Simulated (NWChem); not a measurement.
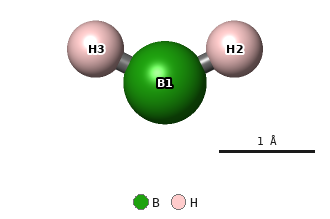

The input geometry (ball-and-stick view, seen on its broad side; atoms are numbered from 1 in the order of the input). Bond lengths as drawn: B–H 0.81 Å.

Run report: BH2, single-point calculation

BH2, multiplicity 2, computed with mPW1K/aug-pcseg-1, GKS, ZORA-SO (NWChem 7.3.0).

Some settings of this run were made unusual or wrong on purpose.

### What the program printed
```
Northwest Computational Chemistry Package (NWChem) 7.3.0
             --------------------------------------------------------

           Job information
           ---------------

    nwchem branch   = 7.3.0
    use scalapack   = T
    input           = geom.nw
    prefix          = geom.
    data base       = ./geom.db
    status          = startup
    nproc           =        1

           Memory information
           ------------------

    heap     =     28835838 doubles =      220.0 Mbytes
    stack    =    115343355 doubles =      880.0 Mbytes
    global   =    144179200 doubles =     1100.0 Mbytes (distinct from heap & stack)
    total    =    288358393 doubles =     2200.0 Mbytes
    verify   = yes
    hardfail = no

           Directory information
           ---------------------

  0 permanent = .
  0 scratch   = .

                                NWChem Input Module
                                -------------------

                                     BH2 mPW1K
                                     ---------

 Scaling coordinates for geometry "geometry" by  1.889725989
 (inverse scale =  0.529177249)

                             Geometry "geometry" -> ""
                             -------------------------

 Output coordinates in angstroms (scale by  1.889725989 to convert to a.u.)

  No.       Tag          Charge          X              Y              Z
 ---- ---------------- ---------- -------------- -------------- --------------
    1 B                    5.0000     0.18398800    -0.11636100     0.09004800
    2 H                    1.0000     0.19601400     0.68972400     0.18268600
    3 H                    1.0000    -0.38000200    -0.57336300    -0.27274100

      Atomic Mass
      -----------

      B                 11.009310
      H                  1.007825

 Effective nuclear repulsion energy (a.u.)       6.8832059940

            Nuclear Dipole moment (a.u.)
            ----------------------------
        X                 Y               Z
 ---------------- ---------------- ----------------
     1.3907476207    -0.8795616230     0.6806509552

            XYZ format geometry
            -------------------
     3
 geometry
 B                     0.18398800    -0.11636100     0.09004800
 H                     0.19601400     0.68972400     0.18268600
 H                    -0.38000200    -0.57336300    -0.27274100

 ==============================================================================
                                internuclear distances
 ------------------------------------------------------------------------------
       center one      |      center two      | atomic units |  angstroms
 ------------------------------------------------------------------------------
    2 H                |   1 B                |     1.53347  |     0.81148
    3 H                |   1 B                |     1.53353  |     0.81151
 ------------------------------------------------------------------------------
                         number of included internuclear distances:          2
 ==============================================================================

 ==============================================================================
                                 internuclear angles
 ------------------------------------------------------------------------------
        center 1       |       center 2       |       center 3       |  degrees
 ------------------------------------------------------------------------------
    2 H                |   1 B                |   3 H                |   128.37
 ------------------------------------------------------------------------------
                            number of included internuclear angles:          1
 ==============================================================================

                      Basis "ao basis" -> "" (spherical)
                      -----
  [basis functions not shown]

 Summary of "ao basis" -> "" (spherical)
 ------------------------------------------------------------------------------
       Tag                 Description            Shells   Functions and Types
 ---------------- ------------------------------  ------  ---------------------
 B                        aug-pcseg-1                9       23   4s3p2d
 H                        aug-pcseg-1                5        9   3s2p

                                 NWChem DFT Module
                                 -----------------

                                     BH2 mPW1K

  Caching 1-el integrals
 Performing spin-orbit DFT (SO-DFT) calculations
 -----------------------------------------------

          Performing ZORA calculations
          ----------------------------

 Read atomic ZORA corrections from ./geom.zora_so

 dft_zora_read_so: failed to open ./geom.zora_so
       Generating atomic ZORA corrections
       ----------------------------------

 Wrote atomic ZORA corrections to ./geom.zora_so

     ---------------------------------------------
      Total Density - Mulliken Population Analysis
     ---------------------------------------------

    Atom       Charge   Shell Charges
 -----------   ------   -------------------------------------------------------
    1 B    5     5.69   1.99  0.67  0.94  0.19  1.35  0.45  0.08  0.02  0.01
    2 H    1     0.65   0.93 -0.29 -0.12  0.02  0.12
    3 H    1     0.65   0.93 -0.29 -0.12  0.02  0.12

     --------------------------------------------
      Spin Density - Mulliken Population Analysis
     --------------------------------------------

    Atom       Charge   Shell Charges
 -----------   ------   -------------------------------------------------------
    1 B    5     0.90  -0.00  0.04  0.19 -0.01  0.48  0.18  0.02  0.00  0.00
    2 H    1     0.05   0.02 -0.02  0.01  0.01  0.03
    3 H    1     0.05   0.02 -0.02  0.01  0.01  0.03
   Time prior to 1st pass:      2.0
  zoraso: enough mem for repl

      Total SO-DFT energy =      -25.657005757263
      One electron energy =      -46.495462373284
           Coulomb energy =       18.954997947681
    Exchange-Corr. energy =       -4.999747325643
 Nuclear repulsion energy =        6.883205993983

       Scaling correction =        0.004090671079

 Numeric. integr. density =        7.000000136883

     Total iterative time =      3.7s

     ---------------------------------------------
      Total Density - Mulliken Population Analysis
     ---------------------------------------------

    Atom       Charge   Shell Charges
 -----------   ------   -------------------------------------------------------
    1 B    5     5.83   1.99  0.61  0.81  0.16  1.55  0.61  0.07  0.02  0.01
    2 H    1     0.59   0.95 -0.30 -0.11  0.02  0.03
    3 H    1     0.59   0.95 -0.30 -0.11  0.02  0.03

     --------------------------------------------
      Spin Density - Mulliken Population Analysis
     --------------------------------------------

    Atom       Charge   Shell Charges
 -----------   ------   -------------------------------------------------------
    1 B    5     1.20   0.00  0.08  0.19  0.04  0.52  0.36  0.01 -0.00  0.00
    2 H    1    -0.10  -0.00 -0.04 -0.01  0.00 -0.05
    3 H    1    -0.10  -0.00 -0.04 -0.01  0.00 -0.05

   alpha - beta orbital overlaps
   -----------------------------

   alpha      1      2      3      4      5      6      7      8      9     10
    beta      1      3      3      3     33     26     33     24     35     24
 overlap   1.047  0.127  0.124  0.072  0.116  0.206  0.079  0.068  0.116  0.046

   alpha     11     12     13     14     15     16     17     18     19     20
    beta     35     26     35     35     33     24     33     26      3      3
 overlap   0.027  0.059  0.021  0.005  0.003  0.005  0.007  0.008  0.021  0.015

   alpha     21     22     23     24     25     26     27     28     29     30
    beta      3     33     24     24     26     26     33     24     24     24
 overlap   0.006  0.002  0.016  0.255  0.148  0.224  0.003  0.018  0.002  0.036

   alpha     31     32     33     34     35     36     37     38     39     40
    beta     35      3     33     35     35     33     33     33     33     24
 overlap   0.050  0.019  0.255  0.148  0.224  0.012  0.010  0.008  0.048  0.048

   alpha     41
    beta     33
 overlap   0.025

     --------------------------
     Expectation value of S2:
     --------------------------
      <S2> =      0.7512 (Exact =     0.7500)

 Task  times  cpu:        5.8s     wall:        5.8s
 Total times  cpu:        5.8s     wall:        5.8s
```

This output came from the following input.

### Input
```
start geom
title "BH2 mPW1K"
memory stack 880 mb heap 220 mb global 1100 mb

geometry noautosym nocenter noautoz
 B        0.183988      -0.116361       0.090048
 H        0.196014       0.689724       0.182686
 H       -0.380002      -0.573363      -0.272741
end

basis spherical
 B library aug-pcseg-1
 H library aug-pcseg-1
end

relativistic
 zora on
end

dft
 xc mpw1k
 mult 2
 grid xfine
 direct
 maxiter 75
 mulliken
 print low
end

task sodft energy
```

Launch command:
```bash
nwchem geom.nw > geom.out
```

### What the run reported

- outcome: converged
- total energy: −25.657006 hartree
- hardware: 1 thread of AMD EPYC (Zen 5), 16 GiB of memory available, shared host
- wall time: 6.3 s
- peak memory: 0.12 GiB

### What went wrong

Some settings of this run were drawn to be unusual or wrong (geometry set to all distances times 0.7 (from GFN2-xTB)). It converged; results that depend on the unusual settings are not reference values.
